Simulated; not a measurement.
## Run report: Cs₅Zn, band-structure calculation

- system: Cs₅Zn (P6/mmm, 6 atoms in the cell)
- method: DFT PBE, scalar-relativistic, plane waves, PAW, no spin polarisation

The structure was made by a generator, so it may or may not be a known phase. Figures and captions count atoms from 1; the log counts them from 0 in places.

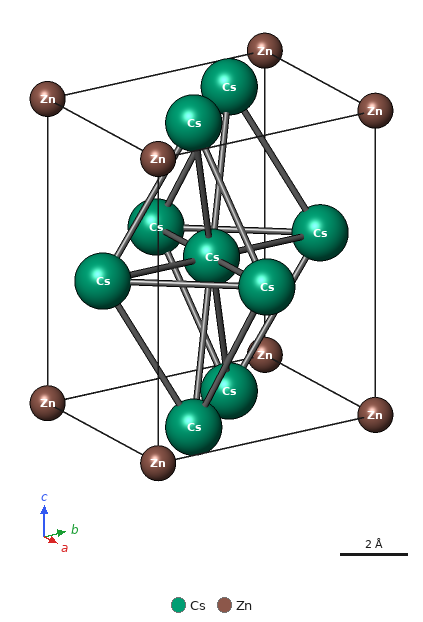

Figure 1. The structure (ball-and-stick view of the cell of the calculation, seen slightly off an axis). An atom can appear more than once, as a periodic image.

The input
```yaml
crystal:
  lattice:
    - [9.9607492196, -3.9e-09, 0.0]
    - [-4.9803746065, 8.6262618668, 0.0]
    - [0.0, 0.0, 9.2562059391]
  atoms:
    - { symbol: Cs, position: [0.5, 0.0, 0.5] }
    - { symbol: Cs, position: [0.5, 0.5, 0.5] }
    - { symbol: Cs, position: [0.0, 0.5, 0.5] }
    - { symbol: Cs, position: [0.3333333333, 0.6666666667, 0.0] }
    - { symbol: Cs, position: [0.6666666667, 0.3333333333, 0.0] }
    - { symbol: Zn, position: [0.0, 0.0, 0.0] }
basis:
  ecutwfc: 420
kpoints:
  mp_grid: { grid: [6, 6, 4] }
  band_path:
    path:
      - [[0.0, 0.0, 0.0], [0.5, 0.0, 0.0], [0.33333333, 0.33333333, 0.0], [0.0, 0.0, 0.0], [0.0, 0.0, 0.5], [0.5, 0.0, 0.5], [0.33333333, 0.33333333, 0.5], [0.0, 0.0, 0.5]]
      - [[0.5, 0.0, 0.5], [0.5, 0.0, 0.0]]
      - [[0.33333333, 0.33333333, 0.5], [0.33333333, 0.33333333, 0.0]]
    npoints: 14
hamiltonian:
  xc: pbe
scf:
  occupations: { method: gaussian, width: 0.1 }
  n_extra_bands: 15
output:
  forces: true
  stress: true
  eigenvalues: true
  populations: true
  dos: { projected: true, de: 0.02, nscf_kmesh: { grid: [8, 8, 5] } }
  bader: true
  write_density: true
  write_potential: true
  elf: true
  volumetric_format: npy
```

Hardware: 1 thread of Intel Xeon (Sapphire Rapids), 16 GiB of memory available, shared host.

Command:
```bash
dft run input.yaml --threads 1 --pin off --max-ram 2560MiB --backend cpu --events-out ev --progress --plain --runs-dir out
```

The program's output
```
scf.n_extra_bands = 15 over 29 filled bands (N_el = 57.0): the run solves 44 bands
Engine: dft, x86_64-unknown-linux-gnu
Pseudopotentials: kind: paw
Pseudopotential: Cs, paw, valence charge 9, recommended cutoff 420 eV (normal), Cs.paw
Pseudopotential: Zn, paw, valence charge 12, recommended cutoff 420 eV (normal), Zn.paw
Functional definition: PBE
  parameter kappa = 0.804
  parameter beta = 0.06672455060314922
  exchange = pbe_x(kappa = kappa, mu = beta*pi^2/3)
  correlation = pbe_c(beta = beta)
Crystal: 6 atoms, lattice volume = 795.331 Å³
Basis set: ecut = 420 eV, 15559 PW (Γ), exchange–correlation on 144×144×128 points (8 copies of the dense FFT grid, shifted against one another)
Bands: 44, of which v1, the nominal top of the filled ones, is band 29 counted from 1 (28 counted from 0)
Symmetry: 24 space group operations
Space group: P6/mmm (ITA 191), of the structure as read, at distance tolerance 9.3e-5 Å
k-points: 21 of 144
Non-local potential: Cs, projectors of the file, l = 0: 3, l = 1: 2, l = 2: 2, l = 3: 2
Non-local potential: Zn, projectors of the file, l = 0: 2, l = 1: 2, l = 2: 3, l = 3: 1
PAW form: soft (Blöchl's): semilocal exchange-correlation on the pseudo side does not see the compensation charge
PAW one-centre angular grid: Cs, 194 points (default); XC on 64 Gauss nodes
PAW one-centre angular grid: Zn, 590 points (default); XC on 64 Gauss nodes
Initial density: superposition of atomic densities (neutral atoms: chi_scale 0, normalization atom), corrected by the library's trained network
Initial wavefunctions: pseudopotential atomic-orbital guess
Functional: x = pbe(κ = 0.804, μ = 0.2195149727645171), c = pbe(β = 0.06672455060314922)
SCF iter   1: F=—  HF=-31671.283938 eV  |F-HF|=—  |Δ(HF+E_count)|=         —  Δρ=6.78e-4  dr2=8.52e-3  ethr=1.77e-3  ⟨swp⟩=15.1  Hψ=6175  notcnv=0
preconditioner: auto → LDOS  [metal: Δε(μ)=0.031 eV  Ē_g=2.529 eV  σ=0.100 eV  W_gap=0.17  n_scr=70 (ndim 8)  ℏωp=3.5 eV  f_vac=0.088  D(μ)=6.11/eV (n_scr^D=20)  β→1.0]
SCF iter   2: F=—  HF=-31671.291535 eV  |F-HF|=—  |Δ(HF+E_count)|=   7.60e-3  Δρ=2.70e-4  dr2=9.93e-4  ethr=1.49e-5  ⟨swp⟩=2.2  Hψ=1718  notcnv=0  defer=2
SCF iter   3: F=—  HF=-31671.292301 eV  |F-HF|=—  |Δ(HF+E_count)|=   7.66e-4  Δρ=3.04e-4  dr2=6.28e-4  ethr=1.74e-6  ⟨swp⟩=3.0  Hψ=1531  notcnv=0  defer=2
SCF iter   4: F=—  HF=-31671.292224 eV  |F-HF|=—  |Δ(HF+E_count)|=   7.64e-5  Δρ=2.28e-4  dr2=3.26e-4  ethr=1.10e-6  ⟨swp⟩=2.0  Hψ=941  notcnv=0  defer=2
SCF iter   5: F=—  HF=-31671.292140 eV  |F-HF|=—  |Δ(HF+E_count)|=   8.43e-5  Δρ=8.05e-5  dr2=5.82e-5  ethr=5.73e-7  ⟨swp⟩=2.0  Hψ=924  notcnv=0  defer=2
SCF iter   6: F=—  HF=-31671.292149 eV  |F-HF|=—  |Δ(HF+E_count)|=   8.71e-6  Δρ=1.97e-5  dr2=5.19e-6  ethr=1.02e-7  ⟨swp⟩=2.0  Hψ=966  notcnv=0  defer=2
SCF iter   7: F=—  HF=-31671.292148 eV  |F-HF|=—  |Δ(HF+E_count)|=   3.07e-7  Δρ=2.83e-6  dr2=1.31e-7  ethr=9.10e-9  ⟨swp⟩=2.3  Hψ=1372  notcnv=0  defer=2
SCF iter   8: F=-31671.292148 eV  HF=-31671.292148 eV  |F-HF|=2.54e-9  |Δ(HF+E_count)|=   6.87e-9  Δρ=3.65e-7  dr2=3.52e-9  ethr=1.75e-10  ⟨swp⟩=19.7  Hψ=7072  notcnv=0
SCF 1 converged in 8 iterations: F = -31671.292148 eV  dr2 = 3.52e-9
  greatest PAW one-centre occupation: 0.986 electrons in one spin orbital (limit 2), on the Zn atom at site 5 (counted from 0), in its partial waves of l = 2
NSCF: frozen V_eff on 129 k-points
NSCF: frozen V_eff on 30 k-points
SCF converged after 8 iterations
Free energy (F): -31671.292148 eV
Harris-Foulkes:  -31671.292148 eV  (|F-HF|=2.54e-9)
Internal energy: -31671.261204 eV  (E = F + TS)
E sigma→0 (E₀):  -31671.276676 eV
Entropy (-TS):   -0.030944 eV (-5.157 meV/atom)
Fermi energy:    1.355349 eV
--- Per-component energies (eV) ---
  E_band       = -572.981263
  E_kinetic    = 831.619128
  E_local      = -4847.295066  (includes V_loc(G=0)·N_el)
  E_nonlocal   = 763.853984
  E_hartree    = 1923.562423
  E_xc         = -998.409386
  E_vxc        = -669.913981  (∫ρ·V_xc dr)
  E_paw        = -27159.985556  (= ΣΔE_a)
  E_vpaw       = -498.368757  (= ΣTr[D̂ρ^β])
  E_aug_tail   = -0.000368  (compensation charges beyond the density's cutoff)
  E_ewald      = -2184.606363
  E_smearing   = -0.030944  (= −TS)
  E_closure    = 0.000000  (closes the sum)
  Σ components = -31671.292148   (vs F -31671.292148, Δ=0.00e0)
--- Forces (eV/Å), atoms counted from 1 ---
  atom   1  Cs     0.00000000    -0.00000000     0.00000000
  atom   2  Cs    -0.00000000     0.00000000     0.00000000
  atom   3  Cs     0.00000000     0.00000000     0.00000000
  atom   4  Cs     0.00000000     0.00000000     0.00000000
  atom   5  Cs     0.00000000    -0.00000000     0.00000000
  atom   6  Zn     0.00000000    -0.00000000     0.00000000
  max |Σ_I F_I| component: 4.34e-19 eV/Å
--- Stress (GPa, compression-positive) ---
       -0.002147      -0.000000       0.000000
        0.000000      -0.002147       0.000000
        0.000000       0.000000       0.000014
  P = ⅓ Tr σ = -0.0014 GPa (-0.014 kbar)
--- Band table (eV; the first three rows and the last of 21) ---
  k-point 0: bands = ["-22.7665", "-22.7558", "-22.7558", "-22.6346", "-22.6332", "-9.6866", "-9.6496", "-9.6496", "-9.5953", "-9.5481", "-9.5453", "-9.5453", "-9.4702", "-9.4702", "-9.4563", "-9.4563", "-9.4256", "-9.4256", "-9.4225", "-9.4055", "-6.0355", "-6.0338", "-6.0338", "-6.0300", "-6.0300", "-2.0063", "0.0076", "1.6017", "1.8137", "1.8137", "1.8932", "1.8932", "1.9205", "1.9265", "2.1020", "2.1970", "2.5888", "2.5888", "2.7560", "2.7560", "2.9011", "2.9011", "3.2301", "3.6510"]
  k-point 1: bands = ["-22.7665", "-22.7558", "-22.7558", "-22.6346", "-22.6332", "-9.6900", "-9.6494", "-9.6494", "-9.5853", "-9.5500", "-9.5500", "-9.5481", "-9.4691", "-9.4691", "-9.4513", "-9.4513", "-9.4270", "-9.4270", "-9.4186", "-9.4164", "-6.0355", "-6.0338", "-6.0338", "-6.0300", "-6.0300", "-2.0009", "0.1144", "1.2111", "1.7145", "1.8221", "1.8221", "1.8670", "1.8670", "1.9292", "2.4319", "2.4789", "2.6441", "2.6441", "2.6779", "2.6779", "3.0080", "3.0080", "3.2385", "3.4633"]
  k-point 2: bands = ["-22.7665", "-22.7558", "-22.7558", "-22.6346", "-22.6332", "-9.6933", "-9.6492", "-9.6492", "-9.5739", "-9.5544", "-9.5544", "-9.5481", "-9.4678", "-9.4678", "-9.4468", "-9.4468", "-9.4288", "-9.4285", "-9.4285", "-9.4149", "-6.0355", "-6.0338", "-6.0338", "-6.0300", "-6.0300", "-1.9955", "0.2734", "0.9125", "1.5965", "1.8303", "1.8303", "1.8440", "1.8440", "1.8898", "2.5702", "2.5805", "2.5805", "2.7770", "2.7770", "2.8151", "3.0663", "3.0663", "3.1153", "3.4341"]
  k-point 20: bands = ["-22.7612", "-22.7612", "-22.7558", "-22.6339", "-22.6339", "-9.6306", "-9.6195", "-9.6195", "-9.5650", "-9.5650", "-9.5634", "-9.5634", "-9.5547", "-9.4880", "-9.4494", "-9.4385", "-9.4385", "-9.4257", "-9.4193", "-9.4193", "-6.0354", "-6.0338", "-6.0338", "-6.0300", "-6.0300", "-1.9812", "0.9728", "0.9728", "1.0450", "1.0450", "1.3549", "2.2852", "2.2852", "2.3066", "2.5774", "2.5774", "2.6653", "2.8028", "2.8827", "2.9735", "2.9735", "3.0745", "3.0745", "3.5156"]
--- Löwdin populations: 6 sites ---
  site symbol       q [e]
     0     Cs      8.8786
     1     Cs      8.8786
     2     Cs      8.8786
     3     Cs      9.0458
     4     Cs      9.0458
     5     Zn     11.9856
  spilling = 0.005038 (of n_electrons = 57.000000)
--- Bader charges: 6 sites ---
  site symbol  charge [e]  shift [e]
     0     Cs      0.0407     0.0000
     1     Cs      0.0407     0.0000
     2     Cs      0.0407     0.0000
     3     Cs      0.0761     0.0000
     4     Cs      0.0761     0.0000
     5     Zn     -0.2742     0.0000
  estimated error of the sums over rays = 3.1e-4 e
```

File bader_charges.tsv
```
# site	symbol	x_ang	y_ang	z_ang	partial_charge_e	electrons	volume_ang3	relative_density_drop	shared_charge_e	partial_wave_shift_e
# quadrature_error_electrons = 3.1e-4
0	Cs	4.9804	0.0000	4.6281	0.04066	54.95934	92.77	-	0.04066	0.00000
1	Cs	2.4902	4.3131	4.6281	0.04066	54.95934	92.77	-	0.04066	0.00000
2	Cs	-2.4902	4.3131	4.6281	0.04066	54.95934	92.77	-	0.04066	0.00000
3	Cs	0.0000	5.7508	0.0000	0.07609	54.92391	101.07	-	0.07609	0.00000
4	Cs	4.9804	2.8754	0.0000	0.07610	54.92390	101.06	-	0.07610	0.00000
5	Zn	0.0000	0.0000	0.0000	-0.27417	30.27417	58.92	-	-0.27417	0.00000
```

File populations.tsv
```
# site	symbol	l	j	q
# orbitals = lowdin
# n_electrons = 57.000000
# spilling = 0.005038
0	Cs	0_5S	-	1.995158
0	Cs	0_6S	-	0.891664
0	Cs	1_5P	-	5.991736
1	Cs	0_5S	-	1.995158
1	Cs	0_6S	-	0.891664
1	Cs	1_5P	-	5.991736
2	Cs	0_5S	-	1.995158
2	Cs	0_6S	-	0.891664
2	Cs	1_5P	-	5.991736
3	Cs	0_5S	-	1.998305
3	Cs	0_6S	-	1.052939
3	Cs	1_5P	-	5.994532
4	Cs	0_5S	-	1.998305
4	Cs	0_6S	-	1.052939
4	Cs	1_5P	-	5.994532
5	Zn	0_4S	-	1.986036
5	Zn	2_3D	-	9.999579
```

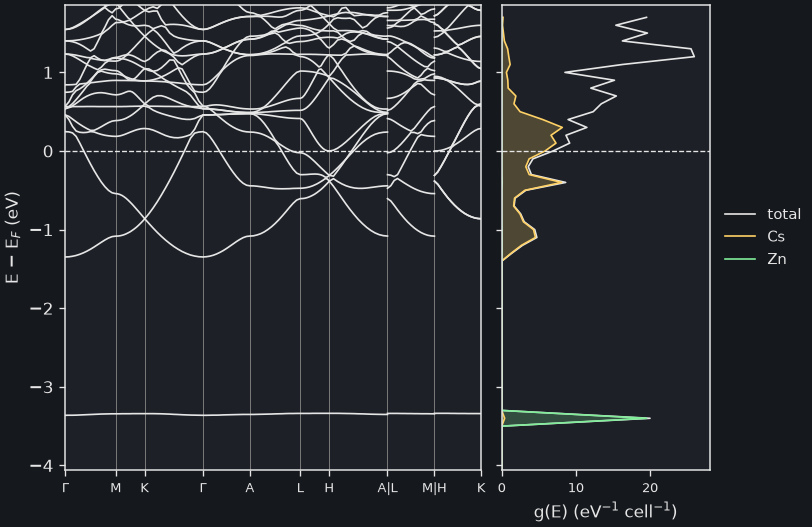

Figure 2. Band structure along Γ–M–K–Γ–A–L–H–A|L–M|H–K and density of states (projected on Löwdin-orthogonalised atomic shells), with energies from the Fermi level. Bands cross the Fermi level: a metal at this level of theory.

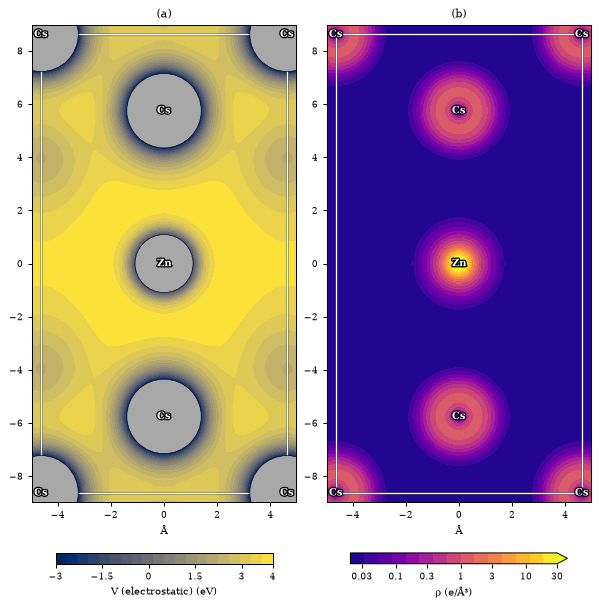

Figure 3. (a) electrostatic potential energy of an electron; (b) valence charge density (pseudo) on the (110) plane of the conventional cell. Grey discs, where drawn, cover atomic cores. Cs–Cs (5.45 Å): ρ is about 0.01 e/Å³ halfway. The density dies away to nearly zero in the voids. Outside the cores the potential energy rises away from the atoms and is highest about 2.5 Å from the nearest atoms; outside the discs it spans about 7 eV, and its zero is arbitrary. The fields are those of the smooth PAW valence density.

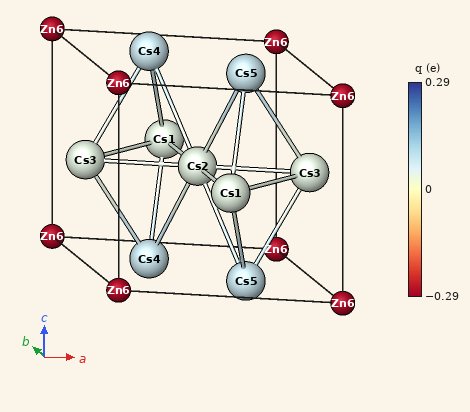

Figure 4. Bader charges, as the colour of each atom (ball-and-stick view of the cell of the calculation, seen slightly off an axis; atoms are numbered from 1 in the order of the input). By element: Cs +0.04 to +0.08 and Zn −0.27 e.

Results in brief

| quantity | value |
| --- | --- |
| outcome | converged |
| space group (tolerance 0.01 Å) | P6/mmm (191) |
| electrons treated | 57 |
| free energy | −31671.2921 eV |
| Fermi energy | 1.355 eV |
| gap on the k-point mesh | none (metallic) |
| pressure | 0.00 GPa |
| largest force (length of the vector) | under 0.001 eV/Å |
| wall time | 2.8 min |
| peak memory | 1.7 GiB |
